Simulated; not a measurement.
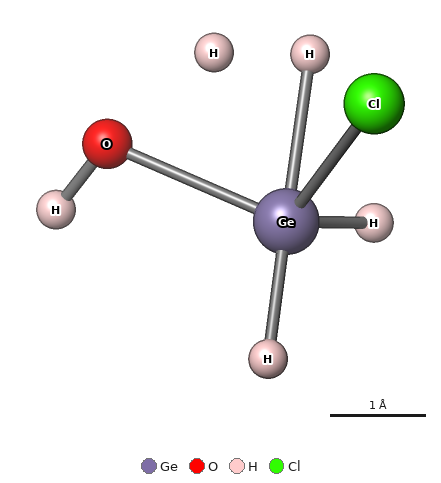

**Figure 1.** The starting structure (ball-and-stick view, seen at a tilt). Sticks mark near contacts.

**Geometry relaxation, with input and output: GeH5ClO (part 1 of 2)**

GeH5ClO, computed with RHF/def2-SVP.

The input holds or restrains some coordinates. It belongs to a series of runs on one base structure; here: pulled along the bonds that form and break, towards end B.

## Input file
```yaml
crystal:
  periodic: [false, false, false]
  atoms:
    - { symbol: Ge, position_ang: [0.0, 0.0, 0.0] }
    - { symbol: O, position_ang: [0.0, 0.0, 2.12] }
    - { symbol: H, position_ang: [-0.9095, -0.2814, 2.4571] }
    - { symbol: Cl, position_ang: [2.0935, 0.0, -0.7393] }
    - { symbol: H, position_ang: [-0.73, 1.2648, -0.5162] }
    - { symbol: H, position_ang: [-0.73, -1.2648, -0.5162] }
    - { symbol: H, position_ang: [0.9702, 1.4632, 0.5833] }
    - { symbol: H, position_ang: [0.7523, 1.1345, 1.5265] }
basis:
  gaussian: { orbitals: def2-SVP }
hamiltonian:
  xc: hf
relax:
  f_tol: 0.15
  max_steps: 25
  restrain:
    - { distance: [0, 6], at: 1.55, k: 30.0 }
    - { distance: [7, 1], at: 1.01, k: 30.0 }
    - { distance: [0, 1], at: 2.97, k: 30.0 }
    - { distance: [7, 6], at: 1.86, k: 30.0 }
```

Launched with:
```bash
dft run input.yaml --threads 1 --pin off --max-ram 2048MiB --backend cpu --events-out ev --progress --plain --runs-dir out
```

## The program's output
```
The last accepted step is kept in [file] (removed where the run ends without a failure and the disk answers)
Engine: dft, x86_64-unknown-linux-gnu
Functional definition: HF
  exchange = exact_x
  correlation = 0
923 factors; integrals over basis functions are off by at most 2.8e-4 eV
mean field evaluation 1: about -71074.6815 eV, gradient 3.6e1 eV
mean field evaluation 2: about -71074.7198 eV, gradient 3.6e1 eV
mean field evaluation 4: about -71077.7619 eV, gradient 2.8e0 eV
mean field evaluation 8: about -71077.8015 eV, gradient 7.5e-4 eV
mean field -71077.80146972 eV, -2612.0610257479 hartree, gradient 1.5e-5 eV, S^2 0.000000; 0 other end points of the search recorded, 0 dependent functions left out
the calculation of the forces begins
reference -71077.80146972 eV, -2612.0610257479 hartree; 31, 31 occupied and 58, 58 virtual orbitals, 923 factors
relax step   1: F+E_penalty+E_count = -71077.80146972 eV  Δ(F+E_penalty+E_count) = +0.000e0 eV  max|allowed force component| = 4.600e0 eV/Å  E_restraint = 26.09759778 eV  max|allowed force component, restraints' pulls added| = 2.549e1 eV/Å  Δτ_max = 0.0000 Å  (37 SCF iters, accepted)
  distance Ge 0 - H 6 = 1.8500 Å
  distance H 7 - O 1 = 1.4850 Å
  distance Ge 0 - O 1 = 2.1200 Å
  distance H 7 - H 6 = 1.0223 Å
these checks for a lower state are left out or cut short: starts, cluster_reference, orbital_swaps, neighbouring_geometries, increment
923 factors; integrals over basis functions are off by at most 3.6e-4 eV
mean field evaluation 16: about -71076.3069 eV, gradient 3.2e-4 eV
mean field -71076.30694131 eV, -2612.0061028420 hartree, gradient 4.0e-5 eV, S^2 0.000000; 0 other end points of the search recorded, 0 dependent functions left out
[... from here on the field's lines of each further geometry are left out, up to the last ...]
relax step   2: F+E_penalty+E_count = -71076.30694131 eV  Δ(F+E_penalty+E_count) = +1.495e0 eV  max|allowed force component| = 3.670e0 eV/Å  E_restraint = 12.05050796 eV  max|allowed force component, restraints' pulls added| = 1.778e1 eV/Å  Δτ_max = 0.1949 Å  (41 SCF iters, accepted)
relax step   3: F+E_penalty+E_count = -71076.65218543 eV  Δ(F+E_penalty+E_count) = -3.452e-1 eV  max|allowed force component| = 3.511e0 eV/Å  E_restraint = 4.06555685 eV  max|allowed force component, restraints' pulls added| = 1.102e1 eV/Å  Δτ_max = 0.1948 Å  (42 SCF iters, accepted)
relax step   4: F+E_penalty+E_count = -71077.96061496 eV  Δ(F+E_penalty+E_count) = -1.308e0 eV  max|allowed force component| = 2.199e0 eV/Å  E_restraint = 0.60392876 eV  max|allowed force component, restraints' pulls added| = 6.258e0 eV/Å  Δτ_max = 0.1947 Å  (33 SCF iters, accepted)
relax step   5: F+E_penalty+E_count = -71079.49813312 eV  Δ(F+E_penalty+E_count) = -1.538e0 eV  max|allowed force component| = 1.534e0 eV/Å  E_restraint = 0.07289161 eV  max|allowed force component, restraints' pulls added| = 2.568e0 eV/Å  Δτ_max = 0.1947 Å  (31 SCF iters, accepted)
relax step   6: F+E_penalty+E_count = -71080.41200604 eV  Δ(F+E_penalty+E_count) = -9.139e-1 eV  max|allowed force component| = 1.326e0 eV/Å  E_restraint = 0.02604460 eV  max|allowed force component, restraints' pulls added| = 9.528e-1 eV/Å  Δτ_max = 0.1949 Å  (31 SCF iters, accepted)
relax step   7: F+E_penalty+E_count = -71080.96219371 eV  Δ(F+E_penalty+E_count) = -5.502e-1 eV  max|allowed force component| = 1.548e0 eV/Å  E_restraint = 0.02396347 eV  max|allowed force component, restraints' pulls added| = 6.385e-1 eV/Å  Δτ_max = 0.1998 Å  (31 SCF iters, accepted)
relax step   8: F+E_penalty+E_count = -71081.25719303 eV  Δ(F+E_penalty+E_count) = -2.950e-1 eV  max|allowed force component| = 1.523e0 eV/Å  E_restraint = 0.02698451 eV  max|allowed force component, restraints' pulls added| = 3.574e-1 eV/Å  Δτ_max = 0.2000 Å  (30 SCF iters, accepted)
relax step   9: F+E_penalty+E_count = -71081.37558657 eV  Δ(F+E_penalty+E_count) = -1.184e-1 eV  max|allowed force component| = 1.426e0 eV/Å  E_restraint = 0.02942729 eV  max|allowed force component, restraints' pulls added| = 4.084e-1 eV/Å  Δτ_max = 0.1999 Å  (31 SCF iters, accepted)
relax step  10: F+E_penalty+E_count = -71081.42849157 eV  Δ(F+E_penalty+E_count) = -5.290e-2 eV  max|allowed force component| = 1.240e0 eV/Å  E_restraint = 0.03359636 eV  max|allowed force component, restraints' pulls added| = 1.404e-1 eV/Å  Δτ_max = 0.1612 Å  (31 SCF iters, accepted)
relax step  11: F+E_penalty+E_count = -71081.29755802 eV  Δ(F+E_penalty+E_count) = +1.309e-1 eV  max|allowed force component| = 3.303e0 eV/Å  E_restraint = 0.00983933 eV  max|allowed force component, restraints' pulls added| = 2.811e0 eV/Å  Δτ_max = 0.1955 Å  (32 SCF iters, rejected (line search))
relax step  12: F+E_penalty+E_count = -71081.44928047 eV  Δ(F+E_penalty+E_count) = -2.079e-2 eV  max|allowed force component| = 1.304e0 eV/Å  E_restraint = 0.02998858 eV  max|allowed force component, restraints' pulls added| = 4.432e-1 eV/Å  Δτ_max = 0.0951 Å  (31 SCF iters, accepted)
relax step  13: F+E_penalty+E_count = -71081.46407460 eV  Δ(F+E_penalty+E_count) = -1.479e-2 eV  max|allowed force component| = 1.466e0 eV/Å  E_restraint = 0.02361483 eV  max|allowed force component, restraints' pulls added| = 6.562e-1 eV/Å  Δτ_max = 0.0982 Å  (32 SCF iters, accepted)
relax step  14: F+E_penalty+E_count = -71081.50848960 eV  Δ(F+E_penalty+E_count) = -4.442e-2 eV  max|allowed force component| = 1.191e0 eV/Å  E_restraint = 0.02614817 eV  max|allowed force component, restraints' pulls added| = 3.622e-1 eV/Å  Δτ_max = 0.1500 Å  (32 SCF iters, accepted)
relax step  15: F+E_penalty+E_count = -71081.53761415 eV  Δ(F+E_penalty+E_count) = -2.912e-2 eV  max|allowed force component| = 1.511e0 eV/Å  E_restraint = 0.03158034 eV  max|allowed force component, restraints' pulls added| = 7.008e-1 eV/Å  Δτ_max = 0.1950 Å  (31 SCF iters, accepted)
relax step  16: F+E_penalty+E_count = -71081.57773940 eV  Δ(F+E_penalty+E_count) = -4.013e-2 eV  max|allowed force component| = 1.293e0 eV/Å  E_restraint = 0.02973982 eV  max|allowed force component, restraints' pulls added| = 3.029e-2 eV/Å  Δτ_max = 0.1565 Å  (31 SCF iters, accepted)
relax step  17: F+E_penalty+E_count = -71081.36815765 eV  Δ(F+E_penalty+E_count) = +2.096e-1 eV  max|allowed force component| = 4.207e0 eV/Å  E_restraint = 0.01888675 eV  max|allowed force component, restraints' pulls added| = 5.056e0 eV/Å  Δτ_max = 0.1951 Å  (32 SCF iters, rejected (line search))
relax step  18: F+E_penalty+E_count = -71081.56448708 eV  Δ(F+E_penalty+E_count) = +1.325e-2 eV  max|allowed force component| = 1.726e0 eV/Å  E_restraint = 0.01870699 eV  max|allowed force component, restraints' pulls added| = 6.739e-1 eV/Å  Δτ_max = 0.0951 Å  (31 SCF iters, rejected (line search))
relax step  19: F+E_penalty+E_count = -71081.57450619 eV  Δ(F+E_penalty+E_count) = +3.233e-3 eV  max|allowed force component| = 1.491e0 eV/Å  E_restraint = 0.02525221 eV  max|allowed force component, restraints' pulls added| = 2.539e-1 eV/Å  Δτ_max = 0.0464 Å  (33 SCF iters, accepted)
the calculation of the forces begins
reference -71081.58092265 eV, -2612.1999180814 hartree; 31, 31 occupied and 58, 58 virtual orbitals, 923 factors
relax step  20: F+E_penalty+E_count = -71081.58092265 eV  Δ(F+E_penalty+E_count) = -6.416e-3 eV  max|allowed force component| = 1.359e0 eV/Å  E_restraint = 0.02964231 eV  max|allowed force component, restraints' pulls added| = 6.967e-3 eV/Å  Δτ_max = 0.0383 Å  (32 SCF iters, accepted)
```

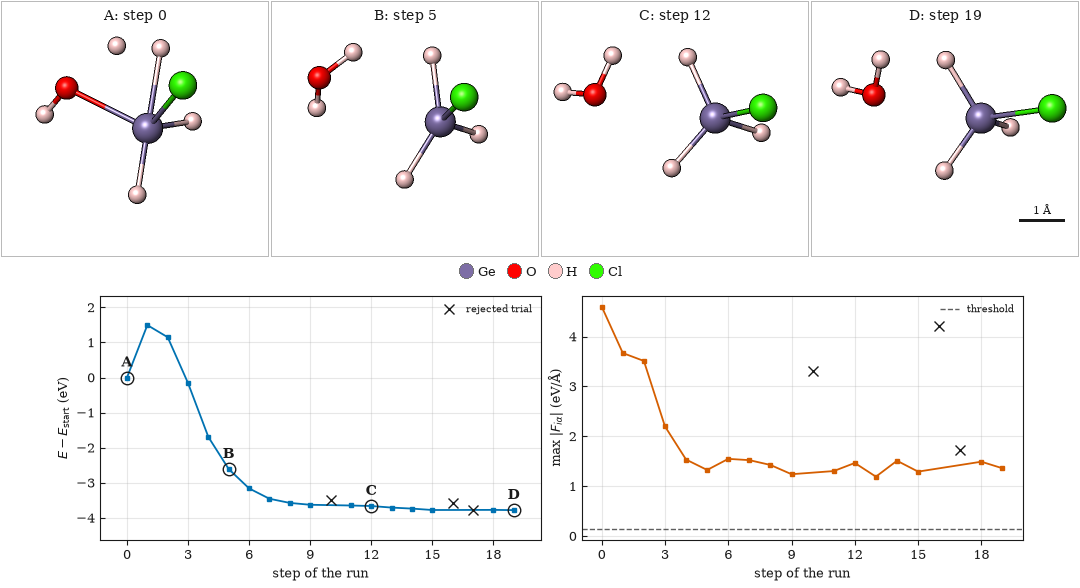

**Figure 2.** Frames of the restrained relaxation (ball-and-stick view, seen at a tilt) above the curves, on which the letters mark them (the first geometry is step 0 here and step 1 in the log).

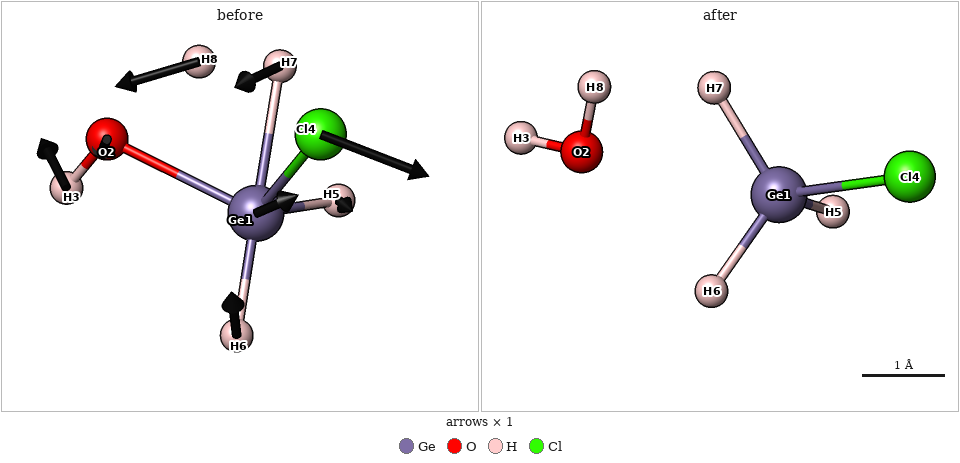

**Figure 3.** Before (left) and after (right) the restrained relaxation, at one scale (ball-and-stick view, seen at a tilt). The black arrows give the displacements, at true length. The largest move after the best rigid fit is that of Cl4, 1.44 Å. Largest moves by element: Cl 1.44 Å, H 1.13 Å, O 0.74 Å, Ge 0.68 Å. Among the contacts that change: Ge1–O2 2.120 → 2.970 Å, O2–H8 1.485 → 0.968 Å, Ge1–H7 1.850 → 1.541 Å, O2–H3 1.010 → 0.945 Å. New bonds form: O2–H8 (1.49 → 0.97 Å). Bonds break: Ge1–O2 (2.12 → 2.97 Å). Among the angles that change: H6–Ge1–H7 176.5° → 112.0°, H5–Ge1–H7 72.9° → 111.9°, Cl4–Ge1–H7 67.1° → 105.9°. Over 19 geometry steps the energy falls by 3.779 eV. The largest force component goes from 4.6 to 1.4 eV/Å. The line search rejected the trial steps at points 10, 16, 17 (counted from 0) and went back. (Atoms are counted from 1 in the order of the input.)

```
  distance Ge 0 - H 6 = 1.5414 Å
  distance H 7 - O 1 = 0.9684 Å
  distance Ge 0 - O 1 = 2.9704 Å
  distance H 7 - H 6 = 1.8732 Å
923 factors; integrals over basis functions are off by at most 1.0e-3 eV
mean field -71081.58092265 eV, -2612.1999180814 hartree, gradient 2.2e-5 eV, S^2 0.000000; 1 other end points of the search recorded, 0 dependent functions left out
the calculation of the forces begins
reference -71081.58092265 eV, -2612.1999180814 hartree; 31, 31 occupied and 58, 58 virtual orbitals, 923 factors
Total energy: -71081.58092265 eV, -2612.1999180814 hartree
Atom 0 at     0.462384     0.190792    -0.449164 Å, force     0.133512     0.087770     0.194065 eV/Å
Atom 1 at    -0.661832     0.282829     2.298722 Å, force     1.144513     0.475521     0.097019 eV/Å
Atom 2 at    -1.043074     0.345617     3.161099 Å, force    -0.000735     0.002777    -0.006967 eV/Å
Atom 3 at     1.847890     0.336947    -2.130495 Å, force    -0.002006     0.003381     0.000646 eV/Å
Atom 4 at    -0.733539     1.064781    -0.797549 Å, force    -0.000577    -0.000679     0.003402 eV/Å
Atom 5 at     0.114420    -1.282619    -0.304117 Å, force     0.001823    -0.002079    -0.001614 eV/Å
Atom 6 at     1.228147     0.727799     0.776061 Å, force     0.082663    -0.076478    -0.538550 eV/Å
Atom 7 at     0.232105     0.650154     2.360644 Å, force    -1.359194    -0.490213     0.252000 eV/Å
Dipole moment:    -0.230104     0.100196     0.803542 e Å
```

## Trajectory as extended XYZ (Å, eV, eV/Å), 20 frames, from step=1 to step=20
```
8
Properties=species:S:1:pos:R:3:forces:R:3 step=1 energy=-71077.80147
Ge    0.0000    0.0000    0.0000    0.3510   0.5500   1.9069
O     0.0000    0.0000    2.1200   -3.3758  -1.9647  -2.4804
H    -0.9095   -0.2814    2.4571    2.7209   0.8823  -0.6259
Cl    2.0935    0.0000   -0.7393   -0.5339  -1.0808  -0.5569
H    -0.7300    1.2648   -0.5162   -0.1637  -0.6760  -0.0077
H    -0.7300   -1.2648   -0.5162    0.3923   0.0307   0.5580
H     0.9702    1.4632    0.5833   -0.1862   0.2560   4.6002
H     0.7523    1.1345    1.5265    0.7954   2.0024  -3.3943
8
Properties=species:S:1:pos:R:3:forces:R:3 step=2 energy=-71076.30694
Ge    0.0381    0.0548   -0.1242    0.8819   0.9649   1.7193
O     0.0188    0.0475    2.2346   -0.6153  -0.5025  -2.9269
H    -0.8922   -0.2751    2.4573    1.9105   1.5478  -0.0145
Cl    2.0995   -0.0123   -0.7525    0.6466  -1.5930  -1.5108
H    -0.7373    1.2677   -0.5227   -1.0582  -0.0349  -0.8287
H    -0.7234   -1.2611   -0.5108    0.6080   0.3230   0.7782
H     0.9628    1.4587    0.4549   -0.6926   0.0394   3.6695
H     0.6802    1.0361    1.6786   -1.6808  -0.7447  -0.8862
```

The run behind this (8 atoms in its input) took 25 s of wall time on one thread of Intel Xeon Platinum 8581C (Emerald Rapids), with a peak memory of 0.19 GiB. The host was shared, so the time is rough. The program was a development build.
